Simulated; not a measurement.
# SiS2F6 (element-swapped structure): how the settings move a single-point run

How sensitive is a single-point run of SiS2F6 (element-swapped structure) to its settings? A reference run comes first, then four runs with altered input.

Program: an electronic-structure code. Level of theory: reference: DFT PBE, plane waves, PAW, scalar-relativistic, no spin polarisation. These are calculated values, not measurements.

**1. Starting point**

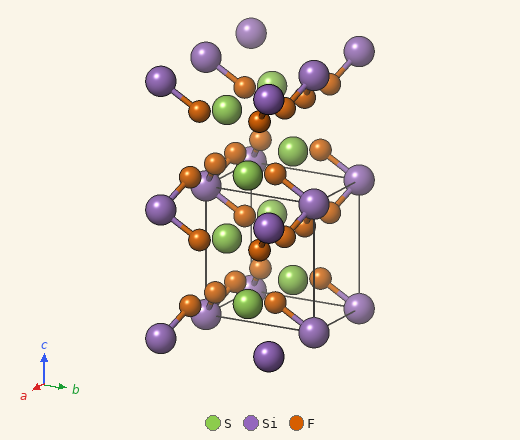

Start, viewed slightly off an axis; sulfur green, silicon purple, fluorine orange. 2×1×2 cells are drawn. Atoms on the faces are drawn again on the opposite ones.

Structure file:

```xyz
9
Lattice="2.5570 4.4289 0.0000 -2.5570 4.4289 0.0000 0.0000 0.0000 4.2314" Properties=species:S:1:pos:R:3 pbc="T T T"
S    -0.0003    2.9527    2.9620
S     0.0003    5.9050    1.2694
Si    0.0000    0.0000    0.0000
F    -1.4217    3.7734    0.9309
F     0.0000    1.3110    0.9309
F     1.4217    3.7734    0.9309
F     1.4217    5.0844    3.3005
F    -1.4217    5.0844    3.3005
F     0.0000    7.5468    3.3005
```

**2. Reference**

File input.yaml:

```yaml
crystal:
  lattice:
    - [2.557024, 4.428893, 0.0]
    - [-2.557024, 4.428893, 0.0]
    - [0.0, 0.0, 4.231374]
  atoms:
    - { symbol: S, position: [0.3333, 0.3334, 0.7] }
    - { symbol: S, position: [0.6667, 0.6666, 0.3] }
    - { symbol: Si, position: [0.0, 0.0, 0.0] }
    - { symbol: F, position: [0.148, 0.704, 0.22] }
    - { symbol: F, position: [0.148, 0.148, 0.22] }
    - { symbol: F, position: [0.704, 0.148, 0.22] }
    - { symbol: F, position: [0.852, 0.296, 0.78] }
    - { symbol: F, position: [0.296, 0.852, 0.78] }
    - { symbol: F, position: [0.852, 0.852, 0.78] }
  symmetry: { tolerance: 0.0003 }
kpoints:
  mp_grid: { grid: [4, 4, 4], shift: [0, 0, 0] }
magnetization:
  spin_polarized: false
scf:
  occupations: { method: methfessel_paxton, width: 0.0126 }
hamiltonian:
  pseudopotentials: { kind: paw }
  xc: pbe
basis:
  ecutwfc: 420
output:
  forces: true
  stress: true
  eigenvalues: true
  write_density: true
  write_potential: true
  elf: true
  volumetric_format: npy
```

Command:

```sh
$ dft run input.yaml --threads 1 --pin off --max-ram 2560MiB --backend cpu --events-out ev --progress --plain --runs-dir out
```

Output (excerpt; [...] marks lines left out):

```text
Warning: the atoms were moved onto the symmetric positions of the space group found under crystal.symmetry.tolerance 3.0e-4 (fractional; no operation is sought that the atoms, as they stand in a round, miss by more than twice it, and no atom is moved by as much as it), and the run uses [...]
Warning: RAYON_NUM_THREADS=1 ignored (pool sized by the plan → 1); use --threads N
[...]
Pseudopotentials: kind: paw
Pseudopotential: S, paw, valence charge 6, recommended cutoff 420 eV (normal), S.paw
Pseudopotential: Si, paw, valence charge 4, recommended cutoff 420 eV (normal), Si.paw
Pseudopotential: F, paw, valence charge 7, recommended cutoff 420 eV (normal), F.paw
Functional definition: PBE
[...]
Crystal: 9 atoms, lattice volume = 95.839 Å³
Basis set: ecut = 420 eV, 1893 PW (Γ), exchange–correlation on 72×72×60 points (8 copies of the dense FFT grid, shifted against one another)
Bands: 38, of which v1, the nominal top of the filled ones, is band 29 counted from 1 (28 counted from 0)
Symmetry: 12 space group operations
Space group: P-3m1 (ITA 164), of the structure as read, at distance tolerance 1.4e-3 Å
k-points: 13 of 64
[...]
SCF iter   1: F=—  HF=-7282.538494 eV  |F-HF|=—  |Δ(HF+E_count)|=         —  Δρ=6.95e-3  dr2=1.77e-2  ethr=1.77e-3  ⟨swp⟩=8.0  Hψ=2448  notcnv=0
[...]
SCF iter   8: F=-7282.542350 eV  HF=-7282.542350 eV  |F-HF|=1.50e-9  |Δ(HF+E_count)|=   1.24e-8  S|Δr|=    0.00e0  Δρ=2.96e-6  dr2=9.12e-9  ethr=1.72e-10  ⟨swp⟩=13.6  Hψ=3415  notcnv=0
[...]
SCF converged after 8 iterations
Stability not checked: this state was not tested for a lower state beside it, because cold or Methfessel-Paxton smearing, or corrected tetrahedra, fill the levels in a way that the test cannot read (fill_not_monotonic; see scf.lower_state_search)
Free energy (F): -7282.542350 eV
[...]
E sigma→0 (E₀):  -7282.542313 eV
Entropy (-TS):   -0.000148 eV (-0.016 meV/atom)
Fermi energy:    5.937947 eV
[...]
--- Forces (eV/Å), atoms counted from 1 ---
  atom   1  S     -0.00000000     0.00000000    -0.25778408
  atom   2  S     -0.00000000     0.00000000     0.25778408
  atom   3  Si     0.00000000     0.00000000     0.00000000
  atom   4  F      2.19623931    -1.26799936     1.55010658
  atom   5  F     -0.00000000     2.53599871     1.55010658
  atom   6  F     -2.19623931    -1.26799936     1.55010658
  atom   7  F     -2.19623931     1.26799936    -1.55010658
  atom   8  F      2.19623931     1.26799936    -1.55010658
[...]
--- Stress (GPa, compression-positive) ---
       26.115323      -0.000000      -0.000000
        0.000000      26.115323       0.000000
        0.000000       0.000000      35.996804
  P = ⅓ Tr σ = 29.4092 GPa (294.092 kbar)
--- Band table (eV; the first three rows and the last of 13) ---
[...]
```

Run time: 4.5 s. Hardware: 1 thread of Arm Neoverse V1, shared host; peak memory 0.34 GiB.

**3. Changed: dr2_threshold 1.0e-11, xc_grid 3**

input.yaml, as its differences from that of step 2:

```diff
@@ -22,2 +22,3 @@
   occupations: { method: methfessel_paxton, width: 0.0126 }
+  convergence: { dr2_threshold: 1.0e-11 }
 hamiltonian:
@@ -27,2 +28,3 @@
   ecutwfc: 420
+  xc_grid: 3
 output:
@@ -31,5 +33 @@
   eigenvalues: true
-  write_density: true
-  write_potential: true
-  elf: true
-  volumetric_format: npy
```

Command:

```sh
$ dft run input.yaml --threads 1 --pin off --max-ram 2560MiB --backend cpu --events-out ev --progress --plain --runs-dir out
```

Output (excerpt; [...] marks lines left out):

```text
Warning: the atoms were moved onto the symmetric positions of the space group found under crystal.symmetry.tolerance 3.0e-4 (fractional; no operation is sought that the atoms, as they stand in a round, miss by more than twice it, and no atom is moved by as much as it), and the run uses [...]
Warning: RAYON_NUM_THREADS=1 ignored (pool sized by the plan → 1); use --threads N
[...]
[... 5 set-up lines as earlier in the session ...]
[...]
Crystal: 9 atoms, lattice volume = 95.839 Å³
Basis set: ecut = 420 eV, 1893 PW (Γ), exchange–correlation on 108×108×90 points (27 copies of the dense FFT grid, shifted against one another)
Bands: 38, of which v1, the nominal top of the filled ones, is band 29 counted from 1 (28 counted from 0)
[... 1 set-up line as earlier in the session ...]
[...]
SCF converged after 11 iterations
Stability not checked: this state was not tested for a lower state beside it, because cold or Methfessel-Paxton smearing, or corrected tetrahedra, fill the levels in a way that the test cannot read (fill_not_monotonic; see scf.lower_state_search)
Free energy (F): -7282.542431 eV
[...]
E sigma→0 (E₀):  -7282.542394 eV
Entropy (-TS):   -0.000148 eV (-0.016 meV/atom)
Fermi energy:    5.937942 eV
[...]
--- Forces (eV/Å), atoms counted from 1 ---
  atom   1  S      0.00000000    -0.00000000    -0.25779177
  atom   2  S      0.00000000     0.00000000     0.25779177
  atom   3  Si     0.00000000    -0.00000000     0.00000000
  atom   4  F      2.19621188    -1.26798352     1.55006987
  atom   5  F      0.00000000     2.53596704     1.55006987
  atom   6  F     -2.19621188    -1.26798352     1.55006987
  atom   7  F     -2.19621188     1.26798352    -1.55006987
  atom   8  F      2.19621188     1.26798352    -1.55006987
[...]
--- Stress (GPa, compression-positive) ---
       26.115336      -0.000000       0.000000
        0.000000      26.115336       0.000000
        0.000000       0.000000      35.996648
  P = ⅓ Tr σ = 29.4091 GPa (294.091 kbar)
--- Band table (eV; the first three rows and the last of 13) ---
[...]
```

It took 4.5 s on 1 thread of Arm Neoverse V1, shared host; peak memory 0.37 GiB.

Changing the convergence setting and numerical grids leaves the energy as it was (0.0 meV/atom).

**4. Changed: dr2_threshold 1.0e-08**

input.yaml, as its differences from that of step 2:

```diff
@@ -22,2 +22,3 @@
   occupations: { method: methfessel_paxton, width: 0.0126 }
+  convergence: { dr2_threshold: 1.0e-08 }
 hamiltonian:
@@ -31,5 +32 @@
   eigenvalues: true
-  write_density: true
-  write_potential: true
-  elf: true
-  volumetric_format: npy
```

Command:

```sh
$ dft run input.yaml --threads 1 --pin off --max-ram 2560MiB --backend cpu --events-out ev --progress --plain --runs-dir out
```

Output (excerpt; [...] marks lines left out):

```text
Warning: the atoms were moved onto the symmetric positions of the space group found under crystal.symmetry.tolerance 3.0e-4 (fractional; no operation is sought that the atoms, as they stand in a round, miss by more than twice it, and no atom is moved by as much as it), and the run uses [...]
Warning: output.stress: scf.convergence.dr2_threshold = 1e-8 eV is looser than the 9e-10 eV advised for a printed stress (1e-10 eV for each atom of the cell: 9). What an SCF threshold leaves in a stress goes as its square root, and in the free energy as the threshold itself, and one [...]
Warning: RAYON_NUM_THREADS=1 ignored (pool sized by the plan → 1); use --threads N
[...]
[... 5 set-up lines as earlier in the session ...]
[...]
Crystal: 9 atoms, lattice volume = 95.839 Å³
Basis set: ecut = 420 eV, 1893 PW (Γ), exchange–correlation on 72×72×60 points (8 copies of the dense FFT grid, shifted against one another)
[...]
SCF iter   8: F=-7282.542350 eV  HF=-7282.542350 eV  |F-HF|=1.53e-9  |Δ(HF+E_count)|=   1.30e-8  S|Δr|=    0.00e0  Δρ=3.00e-6  dr2=9.18e-9  ethr=1.72e-11  ⟨swp⟩=7.8  Hψ=2429  notcnv=0
[...]
SCF converged after 8 iterations
Stability not checked: this state was not tested for a lower state beside it, because cold or Methfessel-Paxton smearing, or corrected tetrahedra, fill the levels in a way that the test cannot read (fill_not_monotonic; see scf.lower_state_search)
Free energy (F): -7282.542350 eV
[...]
E sigma→0 (E₀):  -7282.542313 eV
Entropy (-TS):   -0.000148 eV (-0.016 meV/atom)
Fermi energy:    5.937947 eV
[...]
--- Forces (eV/Å), atoms counted from 1 ---
  atom   1  S     -0.00000000     0.00000000    -0.25778272
  atom   2  S     -0.00000000    -0.00000000     0.25778272
  atom   3  Si     0.00000000     0.00000000     0.00000000
  atom   4  F      2.19623903    -1.26799919     1.55010784
  atom   5  F      0.00000000     2.53599839     1.55010784
  atom   6  F     -2.19623903    -1.26799919     1.55010784
  atom   7  F     -2.19623903     1.26799919    -1.55010784
  atom   8  F      2.19623903     1.26799919    -1.55010784
[...]
--- Stress (GPa, compression-positive) ---
       26.115316       0.000000       0.000000
        0.000000      26.115316       0.000000
        0.000000       0.000000      35.996814
  P = ⅓ Tr σ = 29.4091 GPa (294.091 kbar)
--- Band table (eV; the first three rows and the last of 13) ---
[...]
```

It took 3.6 s on 1 thread of Arm Neoverse V1, shared host; peak memory 0.34 GiB.

Energy and cycle count are those of the reference, so the change (convergence setting) left the result and the number of cycles as they were.

**5. Variant: mp_grid.shift [0.5, 0.5, 0.5]**

input.yaml, as its differences from that of step 2:

```diff
@@ -17,3 +17,3 @@
 kpoints:
-  mp_grid: { grid: [4, 4, 4], shift: [0, 0, 0] }
+  mp_grid: { grid: [4, 4, 4], shift: [0.5, 0.5, 0.5] }
 magnetization:
@@ -31,5 +31 @@
   eigenvalues: true
-  write_density: true
-  write_potential: true
-  elf: true
-  volumetric_format: npy
```

Command:

```sh
$ dft run input.yaml --threads 1 --pin off --max-ram 2560MiB --backend cpu --events-out ev --progress --plain --runs-dir out
```

Output (excerpt; [...] marks lines left out):

```text
Warning: the atoms were moved onto the symmetric positions of the space group found under crystal.symmetry.tolerance 3.0e-4 (fractional; no operation is sought that the atoms, as they stand in a round, miss by more than twice it, and no atom is moved by as much as it), and the run uses [...]
Warning: crystal.symmetry: narrowed to the stabiliser of the k-point mesh — unitary ops 12 → 4; excluded 8 operations that carry a point of the 4×4×4 mesh (shift [0.5, 0.5, 0.5]) off the mesh (the run samples exactly the mesh kpoints.mp_grid names, as under crystal.symmetry.detect: false, [...]
Warning: RAYON_NUM_THREADS=1 ignored (pool sized by the plan → 1); use --threads N
[...]
[... 5 set-up lines as earlier in the session ...]
[...]
Crystal: 9 atoms, lattice volume = 95.839 Å³
Basis set: ecut = 420 eV, 1893 PW (Γ), exchange–correlation on 72×72×60 points (8 copies of the dense FFT grid, shifted against one another)
[...]
SCF iter   8: F=-7282.597388 eV  HF=-7282.597388 eV  |F-HF|=4.30e-10  |Δ(HF+E_count)|=   1.11e-7  S|Δr|=    0.00e0  Δρ=5.80e-6  dr2=3.59e-8  ethr=1.72e-10  ⟨swp⟩=9.8  Hψ=3197  notcnv=0
[...]
SCF converged after 8 iterations
Stability not checked: this state was not tested for a lower state beside it, because cold or Methfessel-Paxton smearing, or corrected tetrahedra, fill the levels in a way that the test cannot read (fill_not_monotonic; see scf.lower_state_search)
Free energy (F): -7282.597388 eV
[...]
E sigma→0 (E₀):  -7282.597247 eV
Entropy (-TS):   -0.000562 eV (-0.062 meV/atom)
Fermi energy:    5.870787 eV
[...]
--- Forces (eV/Å), atoms counted from 1 ---
  atom   1  S      0.00000000    -0.03375708    -0.12835092
  atom   2  S      0.00000000     0.03375708     0.12835092
  atom   3  Si     0.00000000     0.00000000     0.00000000
  atom   4  F      2.24767912    -1.29109512     1.61883738
  atom   5  F      0.00000000     2.54008471     1.65961711
  atom   6  F     -2.24767912    -1.29109512     1.61883738
  atom   7  F     -2.24767912     1.29109512    -1.61883738
  atom   8  F      2.24767912     1.29109512    -1.61883738
[...]
--- Stress (GPa, compression-positive) ---
       25.566305       0.000000       0.000000
        0.000000      25.538559      -0.263461
        0.000000      -0.263460      36.469315
  P = ⅓ Tr σ = 29.1914 GPa (291.914 kbar)
--- Band table (eV; the first three rows and the last of 20) ---
[...]
```

Run time: 5.2 s. Hardware: 1 thread of Arm Neoverse V1, shared host; peak memory 0.35 GiB.

Changing the k-point mesh moves the energy by -6.1 meV/atom, and the largest force goes from 2.97 to 3.06 eV/Å. Sampling errors of the energy have no fixed sign.

**6. Variant: symmetry.detect false, tolerance left out**

input.yaml, as its differences from that of step 2:

```diff
@@ -15,3 +15,3 @@
     - { symbol: F, position: [0.852, 0.852, 0.78] }
-  symmetry: { tolerance: 0.0003 }
+  symmetry: { detect: false }
 kpoints:
```

Command:

```sh
$ dft run input.yaml --threads 1 --pin off --max-ram 2560MiB --backend cpu --events-out ev --progress --plain --runs-dir out
```

Output (excerpt; [...] marks lines left out):

```text
Warning: RAYON_NUM_THREADS=1 ignored (pool sized by the plan → 1); use --threads N
[...]
[... 5 set-up lines as earlier in the session ...]
[...]
Crystal: 9 atoms, lattice volume = 95.839 Å³
Basis set: ecut = 420 eV, 1893 PW (Γ), exchange–correlation on 72×72×60 points (8 copies of the dense FFT grid, shifted against one another)
Bands: 38, of which v1, the nominal top of the filled ones, is band 29 counted from 1 (28 counted from 0)
Symmetry: 1 space group operations
k-points: 36 of 64 (time reversal used)
[...]
Free energy (F): -7282.542350 eV
[...]
E sigma→0 (E₀):  -7282.542313 eV
Entropy (-TS):   -0.000148 eV (-0.016 meV/atom)
Fermi energy:    5.937944 eV
[...]
--- Forces (eV/Å), atoms counted from 1 ---
  atom   1  S     -0.00089003     0.00048712    -0.25779012
  atom   2  S      0.00090592    -0.00054768     0.25778855
  atom   3  Si     0.00000678    -0.00001373    -0.00000717
  atom   4  F      2.19561610    -1.26761700     1.54955700
  atom   5  F      0.00048879     2.53638631     1.55035580
  atom   6  F     -2.19633963    -1.26859920     1.55041871
  atom   7  F     -2.19558047     1.26764677    -1.54948912
  atom   8  F      2.19629419     1.26864046    -1.55038795
[...]
--- Stress (GPa, compression-positive) ---
       26.116790      -0.002374      -0.007211
       -0.002374      26.113963       0.004147
       -0.007211       0.004147      35.996735
  P = ⅓ Tr σ = 29.4092 GPa (294.092 kbar)
--- Band table (eV; the first three rows and the last of 36) ---
[...]
```

Wall time 18 s (1 thread of Arm Neoverse V1, shared host); peak memory 0.36 GiB.

The changed use of symmetry doesn't alter the result here (within 0.5 meV/atom). Cost: 9 SCF cycles against 8, 18 s against 4.5 s.

**7. Side by side**

```tsv
run	ending	energy change	pressure (GPa)	gap (eV)	force (eV/Å)	cycles	time
reference	converged	0	29.4	0.00	2.97	8	4.5 s
1: dr2_threshold 1.0e-11, xc_grid 3	converged	0.0 meV/atom	29.4	0.00	2.97	11	4.5 s
2: dr2_threshold 1.0e-08	converged	0.0 meV/atom	29.4	0.00	2.97	8	3.6 s
3: mp_grid.shift [0.5, 0.5, 0.5]	converged	-6.1 meV/atom	29.2	0.00	3.06	8	5.2 s
4: symmetry.detect false, tolerance left out	converged	0.0 meV/atom	29.4	0.00	2.97	9	18 s
```

Times don't compare one to one where runs were asked for different outputs or read a saved state (see the inputs); cycles may leave out searches for a lower state.

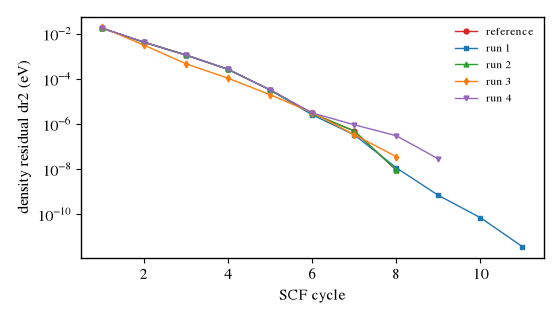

Residual by cycle in the longest SCF loop of each run; runs are numbered as in the table.

Of the converged runs whose energies compare with the reference's, «mp_grid.shift [0.5, 0.5, 0.5]» moves the energy most (-6.1 meV/atom). The pressure spans 29.2 to 29.4 GPa over the reference and the converged variants. The structure is not at rest: the sound run finds 29 GPa, so these are no properties of the relaxed crystal. 

The reference is no final answer either: its mesh is coarse for a cell with so small a gap or none; the structure is made up and not relaxed.
